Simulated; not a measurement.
# C₂H₇PSi (SMILES P[SiH]1CC1): what the fields show

Input file:

```
crystal:
  periodic: [false, false, false]
  atoms:
    - { symbol: P, position_ang: [-1.7275, 1.1222, -0.4731] }
    - { symbol: Si, position_ang: [0.1318, 0.6322, 0.4244] }
    - { symbol: C, position_ang: [0.3008, -1.0671, 1.0193] }
    - { symbol: C, position_ang: [0.7663, -0.9669, -0.4097] }
    - { symbol: H, position_ang: [-1.3365, 1.2221, -1.8457] }
    - { symbol: H, position_ang: [-1.7102, 2.5799, -0.2782] }
    - { symbol: H, position_ang: [1.3057, 1.5656, 0.2844] }
    - { symbol: H, position_ang: [-0.5365, -1.5802, 1.2923] }
    - { symbol: H, position_ang: [1.1373, -1.2174, 1.7883] }
    - { symbol: H, position_ang: [1.739, -0.9751, -0.6613] }
    - { symbol: H, position_ang: [-0.0048, -1.3724, -1.1203] }
basis:
  gaussian: { orbitals: def2-SVP }
hamiltonian:
  xc: b3lyp
  dispersion: d4
relax:
  f_tol: 0.015
  max_steps: 40
output:
  orbitals: {}
```

Command:

```sh
dft run input.yaml --threads 2 --pin off --max-ram 3072MiB --backend cpu --events-out ev --progress --plain --runs-dir out
```

The fields are those of the run's last geometry, not of the input's.

The calculation used RKS B3LYP-D4/def2-SVP.

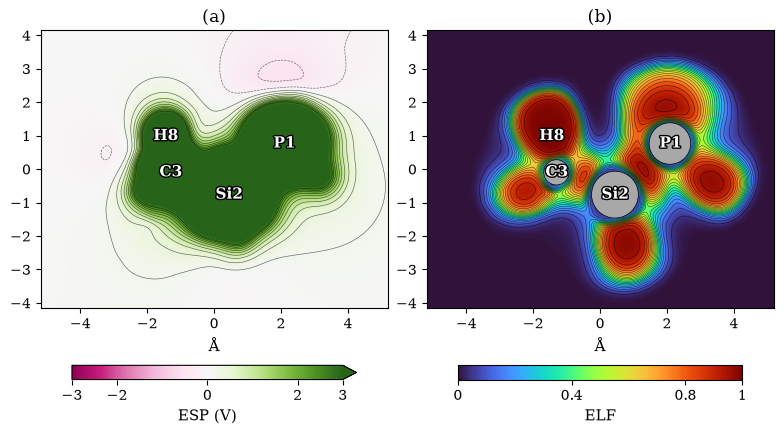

Figure 1. (a) electrostatic potential; (b) ELF on the plane of atoms Si2, C3 and H8. Grey discs cover the atomic cores in the ELF map.

Question: What do the fields say about this system?

Answer: The section cuts through P, Si, C and H sites.
C–Si (1.87 Å): the ELF peaks at about 0.85 between the atoms, as expected for a covalent bond.
Si–P (2.25 Å): the ELF peaks at about 0.95 between the atoms; a shared electron pair.
C–H (1.10 Å): the ELF climbs to about 1 towards the hydrogen, as it does in any bond to H: an ordinary covalent bond to hydrogen.
The ELF also peaks beside P1, away from the bonds: lone-pair regions.
In this plane, outside the dense part of the molecule, the potential is most negative (−0.5 V) near P1.

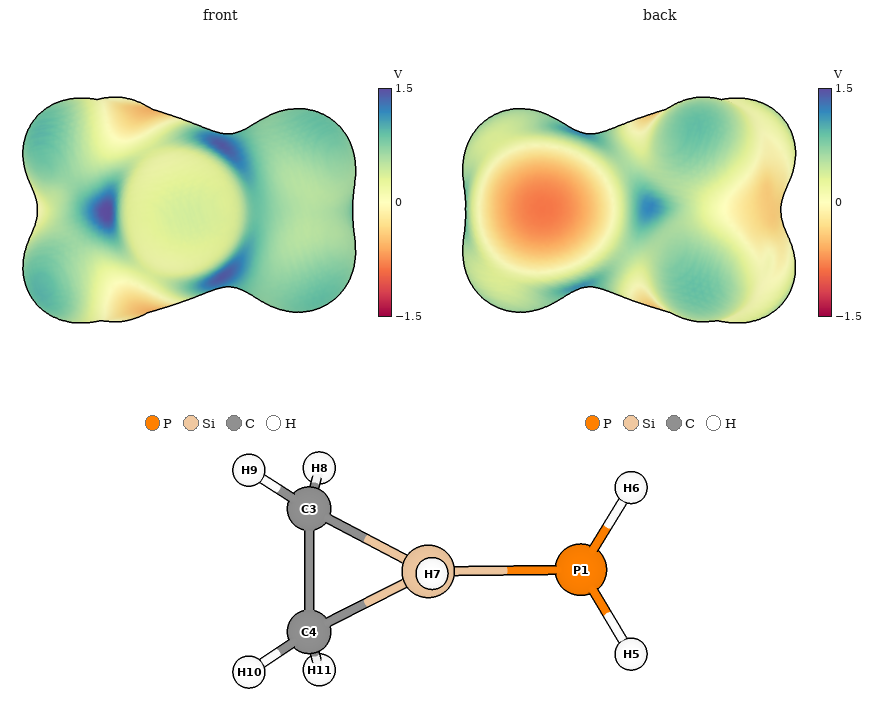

Figure 2. The molecular electrostatic potential painted on the density surface at 0.004 e/bohr³, seen from the front and from behind; red is negative and blue positive. The bare structure is drawn below in the same view.

Question: Which sites attract a positive test charge, and which a negative one?

Answer: A positive charge is drawn to the negative regions and a negative charge to the positive ones. The most negative region (about −0.8 V) lies over P1, the most positive (about +1.4 V) over Si2.

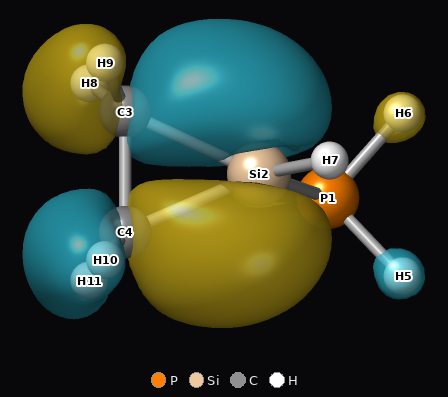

Figure 3. The HOMO at ±0.1 Å⁻³ᐟ² (yellow and cyan are the two phases), seen at a tilt.

Question: What is the character of this orbital?

Answer: It lies mainly on Si2 (about 35 %), C3 (about 25 %) and C4 (about 25 %). Its energy is −6.59 eV.

Time and hardware: the B3LYP-D4/def2-SVP relaxation behind this (11 atoms in its input) took 30 s of wall time on 2 threads of Intel Xeon Platinum 8375C (Ice Lake), with a peak memory of 0.23 GiB. The host was shared, so the time is rough. The program was a development build.
